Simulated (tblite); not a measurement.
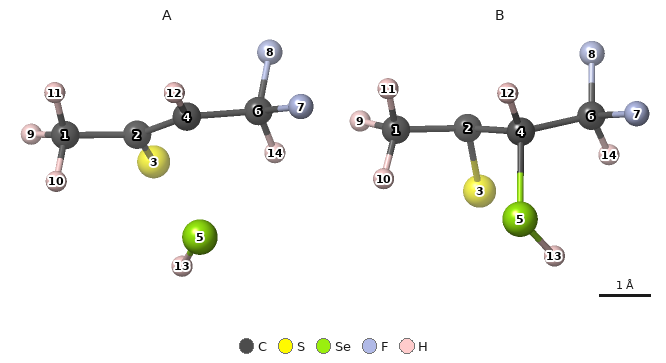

Two geometries of C₄H₆F₂SSe (charge −1, multiplicity 2), drawn at one scale. One is the start of a relaxation, the other its converged end. The picture is a ball-and-stick view, seen at a tilt.

Theory: GFN2-xTB geometry optimisation, gas phase in tblite. 

**Which geometry has the lower energy?**

Structure A is the relaxed one. Over 84 geometry steps the energy falls by 30.6 kcal/mol. The largest move after the best rigid fit is that of H13, 0.83 Å. By element the largest moves are H 0.83 Å, S 0.64 Å, Se 0.52 Å, C 0.34 Å, F 0.26 Å. Some distances before and after: C4–Se5 1.981 → 2.781 Å, S3–Se5 3.477 → 4.224 Å, Se5–C6 2.892 → 3.301 Å, C2–Se5 2.946 → 3.292 Å. Bonds break, among them: C4–Se5 (1.98 → 2.78 Å). Among the angles between lasting bonds that change: C2–C4–H12 108.1° → 120.4°, C2–C4–C6 111.9° → 121.9°, S3–C2–C4 112.9° → 122.5°.

Timing: the GFN2-xTB geometry optimisation behind this (14 atoms in its input) took 0.51 s of wall time on one thread of Arm Neoverse V2, with a peak memory of 0.18 GiB. The host was shared with other jobs, which can slow a run.
